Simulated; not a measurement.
# How fast states decay through CsNa2MoO3F3, part 3 of 3

Wanted: the relaxed cell of CsNa2MoO3F3, its band edges and its decay constants. It is built by putting Cs for part of the Na in the Na3MoO3F3 structure of space group R3, with the volume rescaled by atomic radii. The parent structure comes from the Materials Project.

PBEsol DFT, plane waves, PAW files (the session's first sound run).

So far, gap on the k-mesh (eV): step 3 (band edges) 3.74.

The structure was built from a prototype and need not be the compound's stable phase.

**7. Band edges at another level**

This step: PBE DFT, plane waves, PAW files.

The edges again with PBE, at the same atoms.

Contents of input.yaml:

```yaml
crystal:
  lattice:
    - [2.9725087948, 1.7161787528, 5.1806157951]
    - [-2.9725087948, 1.7161787528, 5.1806157951]
    - [0.0, -3.4323575057, 5.1806157951]
  atoms:
    - { symbol: Cs, position: [0.7443723134, 0.7443723134, 0.7443723134] }
    - { symbol: Na, position: [0.4908849601, 0.4908849601, 0.4908849601] }
    - { symbol: Na, position: [0.2811741683, 0.2811741683, 0.2811741683] }
    - { symbol: Mo, position: [0.9977974314, 0.9977974314, 0.9977974314] }
    - { symbol: O, position: [0.7399593891, 0.1885764627, 0.2137786603] }
    - { symbol: O, position: [0.2137786603, 0.7399593891, 0.1885764627] }
    - { symbol: O, position: [0.1885764627, 0.2137786603, 0.7399593891] }
    - { symbol: F, position: [0.2013263713, 0.7978922926, 0.7184386008] }
    - { symbol: F, position: [0.7978922926, 0.7184386008, 0.2013263713] }
    - { symbol: F, position: [0.7184386008, 0.2013263713, 0.7978922926] }
kpoints:
  mp_grid: { grid: [6, 6, 6] }
  band_path: { path: [VBM, CBM], npoints: 30 }
scf:
  occupations: { method: fixed }
hamiltonian:
  xc: pbe
output:
  eigenvalues: true
```

Command:

```bash
> dft run input.yaml --threads 2 --pin off --max-ram 4096MiB --backend cpu --events-out ev --progress --plain --runs-dir out
```

Numbers of over 12 decimals in the logs are rounded to 6 here.

Log:

```text
[...]
Crystal: 10 atoms, lattice volume = 158.569 Å³
Basis set: ecut = 420 eV, 3083 PW (Γ)
Bands: 50, of which v1, the nominal top of the filled ones, is band 40 counted from 1 (39 counted from 0)
Symmetry: 3 space group operations
[...]
k-points: 40 of 216 (time reversal used)
[...]
SCF iter   1: F=—  HF=-17735.283349 eV  |F-HF|=—  |Δ(HF+E_count)|=         —  Δρ=2.30e-3  dr2=7.14e-3  ethr=1.77e-3  ⟨swp⟩=5.0  Hψ=6753  notcnv=0  defer=296
[...]
SCF iter   7: F=-17735.284769 eV  HF=-17735.284769 eV  |F-HF|=4.38e-8  |Δ(HF+E_count)|=   1.33e-7  Δρ=8.15e-6  dr2=7.59e-8  ethr=1.25e-10  ⟨swp⟩=9.0  Hψ=8216  notcnv=0
SCF 1 converged in 7 iterations: F = -17735.284769 eV  dr2 = 7.59e-8
[...]
SCF converged after 7 iterations
Free energy (F): -17735.284769 eV
[...]
Internal energy: -17735.284769 eV  (E = F + TS)
E sigma→0 (E₀):  -17735.284769 eV
Fermi energy:    3.526049 eV
[...]
--- Band table (eV; the first three rows and the last of 40) ---
  k-point 0: bands = [... 36 lower, 2.3849, 3.4472, 3.4472, 3.5260, 7.4720, 7.8084, 7.8084, 9.1420, ... 6 higher]
  k-point 1: bands = [... 36 lower, 2.4138, 3.3858, 3.3952, 3.4928, 7.5080, 7.7774, 7.8564, 9.4046, ... 6 higher]
  k-point 2: bands = [... 36 lower, 2.5002, 3.2572, 3.3015, 3.4298, 7.5558, 7.7443, 7.9481, 10.0464, ... 6 higher]
  k-point 39: bands = [... 36 lower, 2.2919, 3.4315, 3.4315, 3.4931, 7.2808, 7.8555, 7.8555, 10.6248, ... 6 higher]
```

The job ended after 21 s (2 threads of Intel Xeon 6975P-C (Granite Rapids), shared host; peak memory 0.61 GiB; 41 s of CPU time).

This step gave:

```yaml
free_energy: -17735.2848 eV
fermi_energy: 3.526 eV
gap_on_the_k_mesh: 3.755 eV
gap_on_path: 3.755 eV, by band count; negative where bands overlap
direct_gap_on_path: 3.788 eV
```

The electronic bands at the labelled points (eV, zero at the Fermi level (highest filled level under fixed occupations); v1 is the highest filled band, c1 the lowest empty one):

```
point     v4     v3     v2     v1    c1    c2    c3    c4
  VBM  -1.14  -0.08  -0.08   0.00  3.95  4.28  4.28  5.62
  CBM  -1.23  -0.09  -0.09  -0.03  3.75  4.33  4.33  7.10
```

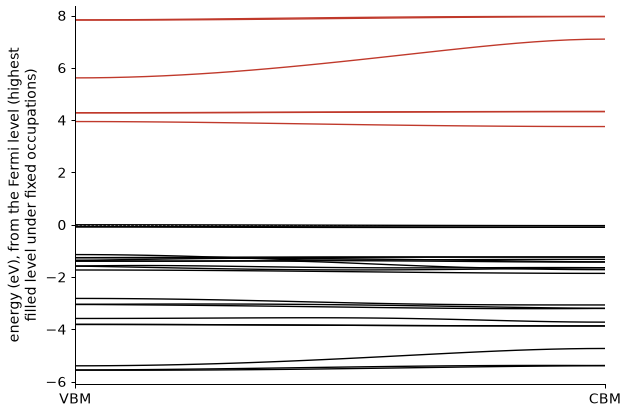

Electronic bands along the path; lines of filled and empty bands in two colours.

The searched edges give 3.75 eV, as on the mesh.

**8. Complex bands at another level**

This step: PBE DFT, plane waves, PAW files; complex bands by layer matching along the plane's normal.

The complex bands at that level, over its own gap, at (0, 0) and (0.5, 0).

Contents of input.yaml:

```yaml
crystal:
  lattice:
    - [5.94501759, 0.0, 0.0]
    - [2.972508795, 5.148536259, 0.0]
    - [2.972508795, -1.716178753, 5.180615795]
  atoms:
    - { symbol: Cs, position: [0.4887446268, 0.2556276866, 0.7668830598] }
    - { symbol: Na, position: [0.9817699202, 0.5091150399, 0.5273451197] }
    - { symbol: Na, position: [0.5623483366, 0.7188258317, 0.1564774951] }
    - { symbol: Mo, position: [0.9955948628, 0.0022025686, 0.0066077058] }
    - { symbol: O, position: [0.9285358518, 0.8114235373, 0.8576854879] }
    - { symbol: O, position: [0.9537380494, 0.2600406109, 0.8576854879] }
    - { symbol: O, position: [0.402355123, 0.7862213397, 0.8576854879] }
    - { symbol: F, position: [0.9992186639, 0.2021077074, 0.2823427353] }
    - { symbol: F, position: [0.5163308934, 0.2815613992, 0.2823427353] }
    - { symbol: F, position: [0.9197649721, 0.7986736287, 0.2823427353] }
kpoints:
  mp_grid: { grid: [6, 6, 6] }
scf:
  occupations: { method: fixed }
hamiltonian:
  xc: pbe
output:
  eigenvalues: true
  transmission:
    leads: [[0, 0]]
    kpoints: [[0.0, 0.0], [0.5, 0.0]]
    e_range: [-1.0, 4.75]
    de: 0.14
```

Log:

```text
[...]
Crystal: 10 atoms, lattice volume = 158.569 Å³
Basis set: ecut = 420 eV, 3083 PW (Γ)
Bands: 50, of which v1, the nominal top of the filled ones, is band 40 counted from 1 (39 counted from 0)
Symmetry: 3 space group operations
[...]
k-points: 40 of 216 (time reversal used)
[...]
SCF iter   1: F=—  HF=-17735.283338 eV  |F-HF|=—  |Δ(HF+E_count)|=         —  Δρ=2.30e-3  dr2=7.14e-3  ethr=1.77e-3  ⟨swp⟩=5.0  Hψ=6748  notcnv=0  defer=299
[...]
SCF iter   7: F=-17735.284806 eV  HF=-17735.284806 eV  |F-HF|=4.57e-8  |Δ(HF+E_count)|=   1.59e-7  Δρ=7.79e-6  dr2=7.22e-8  ethr=1.25e-10  ⟨swp⟩=9.4  Hψ=8323  notcnv=0
SCF 1 converged in 7 iterations: F = -17735.284806 eV  dr2 = 7.22e-8
[...]
transmission: 8 of 16 steps passed
transmission: 16 of 16 steps passed
SCF converged after 7 iterations
Free energy (F): -17735.284806 eV
[...]
Internal energy: -17735.284806 eV  (E = F + TS)
E sigma→0 (E₀):  -17735.284806 eV
Fermi energy:    3.526035 eV
[...]
--- Band table (eV; the first three rows and the last of 40) ---
  k-point 0: bands = [... 36 lower, 2.3849, 3.4472, 3.4472, 3.5260, 7.4720, 7.8084, 7.8084, 9.1420, ... 6 higher]
  k-point 1: bands = [... 36 lower, 2.2887, 3.4293, 3.4509, 3.5178, 7.4142, 7.8168, 7.8238, 9.4399, ... 6 higher]
  k-point 2: bands = [... 36 lower, 2.2931, 3.4226, 3.4422, 3.5014, 7.3208, 7.8403, 7.8473, 10.1271, ... 6 higher]
  k-point 39: bands = [... 36 lower, 2.5591, 3.1468, 3.2443, 3.3793, 7.6605, 7.8224, 7.8675, 10.5454, ... 6 higher]
--- Transmission ---
  basis      : 265 plane waves across, 8 finite elements along
  points     : 2, as listed
[...]
channels       : 0.000000e0 a spin
[...]
slowest decay  : 0.5025 /Å at (0.0000, 0.0000)
```

Wall time 42 s (2 threads); peak memory 0.9 GiB.

Numbers from this step:

| Quantity | Value |
| --- | --- |
| level to which the leads are filled | 1.877 eV from the Fermi level |
| decay constant at the filling level, zone centre | 0.5025 Å⁻¹ |
| decay constant at the filling level, slowest listed point | 0.5025 Å⁻¹ |

K parallel (0, 0); values up to 1.5 1/Å, a degenerate pair printed once or twice; energies at which all values exceed this have no row. The Im kz of the slowest decaying states by energy, zero at the highest filled level on the SCF mesh:

```
energy (eV)  decay 1 (Å⁻¹)  decay 2 (Å⁻¹)  decay 3 (Å⁻¹)  decay 4 (Å⁻¹)
     -1.000          0.179          0.356          0.370          0.594
     -0.440          0.348          0.449          0.517          0.663
     -0.020          0.352          0.411          0.580          0.841
      0.540          0.454          0.629          0.852          0.867
      0.960          0.477          0.700          0.931          0.963
      1.520          0.496          0.748          0.851          0.982
      1.940          0.502          0.762          0.826           1.01
      2.500          0.504          0.763          0.806          0.849
      3.060          0.500          0.664          0.746          0.784
      3.480          0.460          0.500          0.713          0.760
      4.040          0.207          0.545          0.574          0.712
      4.460          0.304          0.504          0.608          0.703
```

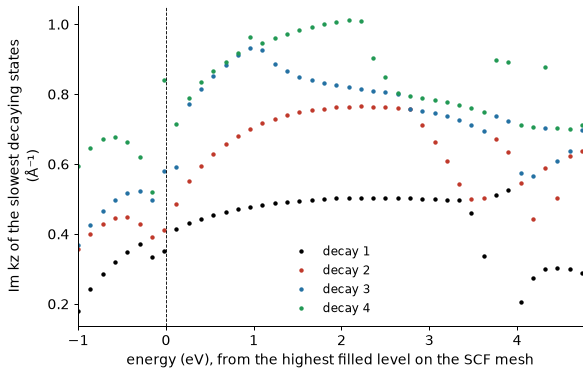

Im kz of the slowest decaying states against energy.

K parallel (0.5, 0); values up to 1.5 1/Å, a degenerate pair printed once or twice; energies at which all values exceed this have no row. Im kz of the slowest decaying states against energy, zero at the highest filled level on the SCF mesh:

```
energy (eV)  decay 1 (Å⁻¹)  decay 2 (Å⁻¹)  decay 3 (Å⁻¹)  decay 4 (Å⁻¹)
     -1.000          0.185          0.327          0.381          0.443
     -0.440          0.320          0.516          0.549          0.587
     -0.020          0.406          0.416          0.525          0.587
      0.540          0.533          0.662          0.742          0.812
      0.960          0.571          0.713          0.818          0.868
      1.520          0.602          0.753          0.886          0.901
      1.940          0.616          0.771          0.897          0.897
      2.500          0.624          0.790          0.833          0.870
      3.060          0.618          0.786          0.809          0.843
      3.480          0.599          0.725          0.751          0.825
      4.040          0.142          0.537          0.676          0.775
      4.460          0.187          0.503          0.618          0.645
```

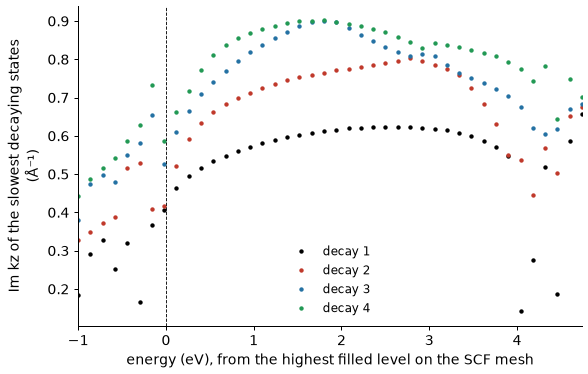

Im kz of the slowest decaying states against energy.

At the listed wavevectors the last open channel is at -0.02 eV and the next at +3.76 eV on the grid. At +1.94 eV, the grid energy nearest the filling level (the middle of the gap on the SCF mesh), the slowest state at the listed wavevectors decays with κ = 0.502 Å⁻¹, its amplitude falling by e over 2.0 Å; the first such run, plane (001), gave 0.495 Å⁻¹.

**9. The same cell, other settings: output.transmission.temperature = 400.0**

This step: PBEsol DFT, plane waves, PAW files; complex bands by layer matching along the plane's normal; changed: output.transmission.temperature = 400.0.

This run repeats an earlier one, its twin (the complex run, plane (001)), with one setting changed (output.transmission.temperature; files written aside). It is meant to test how the leads' temperature enters. Where the input is shown as a difference, that is against the step before, not the twin.

Edit input.yaml of step 8 so:

```diff
@@ -21,3 +21,3 @@
 hamiltonian:
-  xc: pbe
+  xc: pbesol
 output:
@@ -27,3 +27,4 @@
     kpoints: [[0.0, 0.0], [0.5, 0.0]]
-    e_range: [-1.0, 4.75]
+    e_range: [-1.0, 4.74]
     de: 0.14
+    temperature: 400.0
```

Log:

```text
[...]
Crystal: 10 atoms, lattice volume = 158.569 Å³
Basis set: ecut = 420 eV, 3083 PW (Γ)
Bands: 50, of which v1, the nominal top of the filled ones, is band 40 counted from 1 (39 counted from 0)
Symmetry: 3 space group operations
[...]
k-points: 40 of 216 (time reversal used)
[...]
SCF iter   1: F=—  HF=-17527.122421 eV  |F-HF|=—  |Δ(HF+E_count)|=         —  Δρ=1.36e-2  dr2=2.45e-1  ethr=1.77e-3  ⟨swp⟩=5.0  Hψ=6754  notcnv=0  defer=301
[...]
SCF iter   8: F=-17527.069732 eV  HF=-17527.069732 eV  |F-HF|=1.76e-8  |Δ(HF+E_count)|=   2.28e-8  Δρ=3.67e-6  dr2=1.95e-8  ethr=1.25e-10  ⟨swp⟩=10.2  Hψ=6925  notcnv=0
SCF 1 converged in 8 iterations: F = -17527.069732 eV  dr2 = 1.95e-8
[...]
transmission: 8 of 16 steps passed
transmission: 16 of 16 steps passed
SCF converged after 8 iterations
Free energy (F): -17527.069732 eV
[...]
Internal energy: -17527.069732 eV  (E = F + TS)
E sigma→0 (E₀):  -17527.069732 eV
Fermi energy:    3.422303 eV
[...]
--- Band table (eV; the first three rows and the last of 40) ---
  k-point 0: bands = [... 36 lower, 2.2901, 3.3459, 3.3459, 3.4223, 7.3563, 7.6981, 7.6981, 9.0050, ... 6 higher]
  k-point 1: bands = [... 36 lower, 2.1921, 3.3275, 3.3498, 3.4137, 7.2981, 7.7068, 7.7137, 9.3100, ... 6 higher]
  k-point 2: bands = [... 36 lower, 2.1952, 3.3212, 3.3414, 3.3965, 7.2043, 7.7307, 7.7375, 10.0174, ... 6 higher]
  k-point 39: bands = [... 36 lower, 2.4547, 3.0404, 3.1405, 3.2728, 7.5517, 7.7110, 7.7598, 10.4128, ... 6 higher]
--- Transmission ---
  basis      : 265 plane waves across, 8 finite elements along
  points     : 2, as listed
[...]
channels       : 0.000000e0 a spin
[...]
slowest decay  : 0.4951 /Å at (0.0000, 0.0000)
```

Elapsed: 44 s, on 2 threads; peak memory 0.89 GiB; 68 s of CPU time.

Numbers from this step:

```yaml
free_energy: -17527.0697 eV
fermi_energy: 3.422 eV
gap_on_the_k_mesh: 3.742 eV
level_to_which_the_leads_are_filled: 1.871 eV from the Fermi level
decay_constant_at_the_filling_level_zone_centre: 0.4951 Å⁻¹
decay_constant_at_the_filling_level_slowest_listed_point: 0.4951 Å⁻¹
```

K parallel (0, 0); values up to 1.5 1/Å, a degenerate pair printed once or twice; energies at which all values exceed this have no row. Im kz of the slowest decaying states against energy, zero at the highest filled level on the SCF mesh:

```
energy (eV)  decay 1 (Å⁻¹)  decay 2 (Å⁻¹)  decay 3 (Å⁻¹)  decay 4 (Å⁻¹)
     -1.000          0.171          0.348          0.363          0.585
     -0.440          0.341          0.443          0.511          0.655
     -0.020          0.344          0.405          0.564          0.838
      0.540          0.447          0.624          0.844          0.864
      0.960          0.470          0.694          0.928          0.953
      1.520          0.489          0.742          0.845          0.979
      1.940          0.495          0.756          0.820           1.00
      2.500          0.496          0.757          0.799          0.849
      3.060          0.491          0.659          0.739          0.777
      3.480          0.450          0.491          0.706          0.753
      4.040          0.215          0.537          0.566          0.703
      4.460          0.300          0.510          0.601          0.693
```

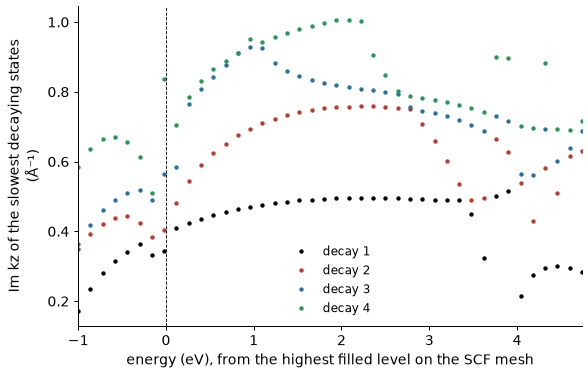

Im kz of the slowest decaying states against energy.

K parallel (0.5, 0); values up to 1.5 1/Å, a degenerate pair printed once or twice; energies at which all values exceed this have no row. Table of Im kz of the slowest decaying states by energy, zero at the highest filled level on the SCF mesh:

```
energy (eV)  decay 1 (Å⁻¹)  decay 2 (Å⁻¹)  decay 3 (Å⁻¹)  decay 4 (Å⁻¹)
     -1.000          0.155          0.310          0.375          0.443
     -0.440          0.313          0.511          0.540          0.581
     -0.020          0.399          0.410          0.521          0.581
      0.540          0.527          0.656          0.736          0.805
      0.960          0.564          0.707          0.812          0.862
      1.520          0.595          0.746          0.879          0.895
      1.940          0.609          0.763          0.889          0.891
      2.500          0.616          0.781          0.826          0.866
      3.060          0.610          0.778          0.804          0.823
      3.480          0.589          0.719          0.743          0.820
      4.040          0.128          0.287          0.521          0.665
      4.460          0.174          0.504          0.616          0.638
```

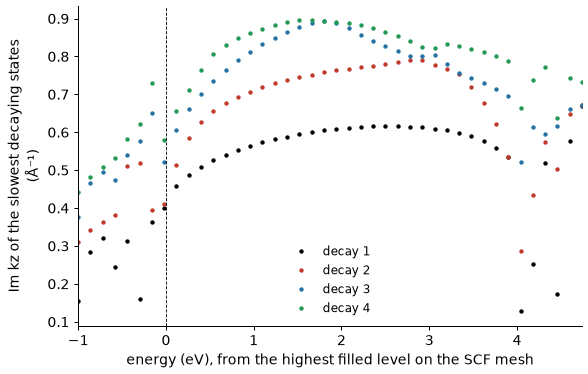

Im kz of the slowest decaying states, plotted against energy.

The temperature enters the conductance and not T(E) itself. No conductance was computed here for it to change.

**10. What came out**

* band gap: 3.74 eV
* least decay constant at mid-gap, normal to (001): 0.495 Å⁻¹
* least decay constant at mid-gap, normal to (101): 0.520 Å⁻¹
* least decay constant on a mesh, normal to (001): 0.494 Å⁻¹
* least decay constant, PBE: 0.502 Å⁻¹

In words: With PBEsol, the slowest decay at the wavevectors tried is κ = 0.495 Å⁻¹, normal to (001). Through such a film the transmission near mid-gap falls as exp(−2κd), a factor of ten every 2.3 Å. The directions tried decay at nearly the same rate. A free electron under a barrier of half the gap would need a mass of 0.50 mₑ to decay at this rate. With PBE the gap goes from 3.74 to 3.75 eV and the decay constant, over the first 2 listed wavevectors, from 0.495 to 0.502 Å⁻¹. The compound is made up by substitution; its stability against other phases and against distortions of the cell's symmetry was not tested. A semilocal functional narrows gaps, so real decay constants are likely larger.

[Logs are printed without paths, hosts, clocks, repeated set-up lines and the standing remarks that a program may print on its own settings, such as how far it seeks lower states.]

[Hosts, paths, dates, database ids (printed as entryN), source tags and the programs' standing remarks are cut or masked in the printed files.]

[New means built here by substitution; the compound itself may be known and measured.]
